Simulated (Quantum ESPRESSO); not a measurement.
**Angle-resolved view of the (110) face of zinc-blende ZnS (14-atom slab)**

Aim: the bands that angle-resolved photoemission would see on the (110) face of zinc-blende ZnS (14-atom slab), and the vacuum level.

Method: DFT, PBEsol, plane waves, ultrasoft GBRV pseudopotentials, scalar-relativistic, in Quantum ESPRESSO 7.5.

**1. Starting point**

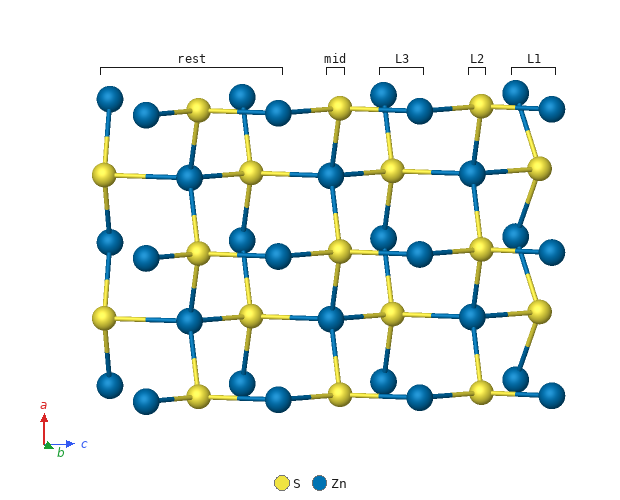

The cell as given, from the side, with the c axis across the page (sulfur yellow, zinc blue). 2×1×1 cells are drawn. Some periodic images of atoms are drawn too.

The cell holds 14 atoms: 7 S and 7 Zn. Its edges and angles: a = 3.825 Å, b = 5.409 Å, c = 25.774 Å, α = 90.0°, β = 90.0°, γ = 90.0°. It derives from ZnS. How the cell was made: stoichiometric; both faces alike; atomic planes: 7. Regions: L1, 2 atoms (1 Zn and 1 S); L2, 2 atoms (1 S and 1 Zn); L3, 2 atoms (1 S and 1 Zn); mid, 2 atoms (1 Zn and 1 S); rest, 6 atoms (3 Zn and 3 S). Vacuum lies along c.

**2. Relaxing the atoms**

The cut or typed positions aren't at rest, and spectra shift with geometry, so the relaxation comes first. 6 atoms are held to stand for the bulk.

Input file relax.in:

```
&control
  calculation = 'relax'
  prefix = 'pes'
  outdir = './tmp'
  pseudo_dir = './pp'
  tprnfor = .true.
  nstep = 45
  forc_conv_thr = 0.00117
/
&system
  ibrav = 0
  nat = 14
  ntyp = 2
  ecutwfc = 40.0
  ecutrho = 200.0
  occupations = 'smearing'
  nbnd = 103
  smearing = 'fd'
  degauss = 0.00147
/
&electrons
  conv_thr = 8.4e-08
  mixing_beta = 0.3
  electron_maxstep = 120
  mixing_mode = 'local-TF'
/
&ions
/
ATOMIC_SPECIES
S 32.0600 s_pbesol_v1.4.uspp.F.UPF
Zn 65.3800 zn_pbesol_v1.uspp.F.UPF
CELL_PARAMETERS angstrom
 3.824740579 0.000000000 0.000000000
 0.000000000 5.409000000 0.000000000
 0.000000000 0.000000000 25.774221738
ATOMIC_POSITIONS crystal
S 0.500000000 0.250000000 0.728410810
Zn 0.000000000 0.000000000 0.712891428
Zn 0.500000000 0.500000000 0.648394028
S 1.000000000 0.750000000 0.648394028
Zn 0.000000000 0.000000000 0.574197014 0 0 0
S 0.500000000 0.250000000 0.574197014 0 0 0
Zn 0.500000000 0.500000000 0.500000000 0 0 0
S 1.000000000 0.750000000 0.500000000 0 0 0
Zn 0.000000000 0.000000000 0.425802986 0 0 0
S 0.500000000 0.250000000 0.425802986 0 0 0
Zn 0.500000000 0.500000000 0.351605972
S 1.000000000 0.750000000 0.351605972
Zn 0.000000000 0.000000000 0.287108572
S 0.500000000 0.250000000 0.271589190
K_POINTS automatic
6 4 1 0 0 0
```

Launch:

```console
OMP_NUM_THREADS=1 mpirun -n 4 pw.x -nk 2 -in relax.in > relax.out
```

The log of the run:

```text
Program PWSCF v.7.5 starts

     This program is part of the open-source Quantum ESPRESSO suite
     for quantum simulation of materials; please cite
         "P. Giannozzi et al., J. Phys.:Condens. Matter 21 395502 (2009);
         "P. Giannozzi et al., J. Phys.:Condens. Matter 29 465901 (2017);
         "P. Giannozzi et al., J. Chem. Phys. 152 154105 (2020);
          URL
     in publications or presentations arising from this work. More details at

     Parallel version (MPI & OpenMP), running on       4 processor cores
     Number of MPI processes:                 4
     Threads/MPI process:                     1

     MPI processes distributed on     1 nodes
     83689 MiB available memory on the printing compute node when the environment starts

     Current dimensions of program PWSCF are:
     Max number of different atomic species (ntypx) = 10
     Max number of k-points (npk) =  40000
     Max angular momentum in pseudopotentials (lmaxx) =  4
     Message from routine setup:
     using ibrav=0 with symmetry is DISCOURAGED, use correct ibrav instead

     K-points division:     npool     =       2
     R & G space division:  proc/nbgrp/npool/nimage =       2
     Subspace diagonalization in iterative solution of the eigenvalue problem:
     a serial algorithm will be used

     Parallelization info
     --------------------
     sticks:   dense  smooth     PW     G-vecs:    dense   smooth      PW
     Min         587     472    138                85893    61568    9798
     Max         588     473    139                85896    61569    9805
     Sum        1175     945    277               171789   123137   19603

     Using Slab Decomposition

     bravais-lattice index     =            0
     lattice parameter (alat)  =       7.2277  a.u.
     unit-cell volume          =    3598.3311 (a.u.)^3
     number of atoms/cell      =           14
     number of atomic types    =            2
     number of electrons       =       182.00
     number of Kohn-Sham states=          103
     kinetic-energy cutoff     =      40.0000  Ry
     charge density cutoff     =     200.0000  Ry
     scf convergence threshold =      8.4E-08
     mixing beta               =       0.3000
     number of iterations used =            8  local-TF  mixing
     energy convergence thresh.=      1.0E-04
     force convergence thresh. =      1.2E-03
     Exchange-correlation= SLA  PW   PSX  PSC
                           (   1   4  10   8   0   0   0)
     nstep                     =           45

     celldm(1)=   7.227712  celldm(2)=   0.000000  celldm(3)=   0.000000
     celldm(4)=   0.000000  celldm(5)=   0.000000  celldm(6)=   0.000000

     crystal axes: (cart. coord. in units of alat)
               a(1) = (   1.000000   0.000000   0.000000 )
[...]
The total energy is F=E-TS. E is the sum of the following terms:
     one-electron contribution =  -14302.02327304 Ry
     hartree contribution      =    7157.45940324 Ry
     xc contribution           =    -350.69863679 Ry
     ewald contribution        =    4097.77893102 Ry

     convergence has been achieved in  12 iterations

[...]
Forces acting on atoms (cartesian axes, Ry/au):

[...]
atom   13 type  2   force =     0.00000000   -0.00112818    0.02720870
     atom   14 type  1   force =     0.00000000    0.00737683   -0.00428936

     Total force =     0.044495     Total SCF correction =     0.000428
     Energy error            =      2.3E-03 Ry
     Gradient error          =      2.7E-02 Ry/Bohr

     number of scf cycles    =   5
     number of bfgs steps    =   4

     energy             old  =   -3397.4813047229 Ry
     energy             new  =   -3397.4835755677 Ry

     CASE: energy            _new < energy            _old

     new trust radius        =       0.0582020817 bohr
     new conv_thr            =       0.0000000191 Ry

ATOMIC_POSITIONS (crystal)
[...]
Zn               0.0000000000        0.0000000000        0.4258029860    0   0   0
S                0.5000000000        0.2500000000        0.4258029860    0   0   0
[...]
Zn              -0.0000000000        0.0401476932        0.2885979405
S                0.5000000000        0.2412418754        0.2735587906

     XML data file
     NEW-OLD atomic charge density approx. for the potential

[...]
per-process dynamical memory:   212.3 Mb

     Self-consistent Calculation

[...]
Threshold (ethr) on eigenvalues was too large:
     Diagonalizing with lowered threshold

[...]
total energy              =   -3397.48615711 Ry
     estimated scf accuracy    <       0.00000019 Ry

     iteration #  9     ecut=    40.00 Ry     beta= 0.30
     Davidson diagonalization with overlap
     ethr =  1.06E-10,  avg # of iterations =  2.0

     negative rho (up, down):  1.253E-03 0.000E+00

     total cpu time spent up to now is      958.3 secs

     total energy              =   -3397.48615721 Ry
     estimated scf accuracy    <       0.00000009 Ry

     iteration # 10     ecut=    40.00 Ry     beta= 0.30
     Davidson diagonalization with overlap
     ethr =  4.80E-11,  avg # of iterations =  2.4

     negative rho (up, down):  1.262E-03 0.000E+00

     total cpu time spent up to now is      970.1 secs

     End of self-consistent calculation

[...]
k = 0.0000-0.3536 0.0000 ( 15396 PWs)   bands (ev):

[...]
4.8318   4.8783   5.1943   5.4555   5.4631   6.3003   6.4331

          k = 0.1667 0.0000 0.0000 ( 15407 PWs)   bands (ev):

  -124.1104-124.1104-123.9400-123.9400-123.9176-123.8849-123.8849 -78.5221
[...]
5.5239   5.5300   5.6787   5.7893   5.8371   6.0157   6.1227

          k = 0.1667 0.1768 0.0000 ( 15346 PWs)   bands (ev):

  -124.1104-124.1104-123.9400-123.9400-123.9176-123.8849-123.8849 -78.5221
[...]
-78.2684 -78.2657 -78.2657 -78.2477 -78.2476 -78.2472 -78.2266 -78.2266
   -78.2129 -78.2129 -78.2046 -78.2046 -12.1115 -11.9040 -11.6245 -11.4001
   -11.3737 -11.2204 -11.2099  -5.8542  -5.853
[key lines of the parts left out:]
the Fermi energy is     1.1252 ev
```

The job ended after 26 min (4 MPI ranks of Arm Neoverse V2, shared host).

The run was cut off at the time limit before the relaxation met all its tests.

(Continued in part 2 of 5.)

[Logs are printed without paths, hosts, clocks, repeated set-up lines and the standing remarks that a program may print on its own settings, such as how far it seeks lower states.]

[Hosts, paths, dates, database ids (printed as entryN), source tags and the programs' standing remarks are cut or masked in the printed files.]

[Maps of the electrostatic potential energy from the unnamed code leave out the sawtooth potential of an applied field or a dipole correction, so their vacuum need not be flat; work functions include it.]
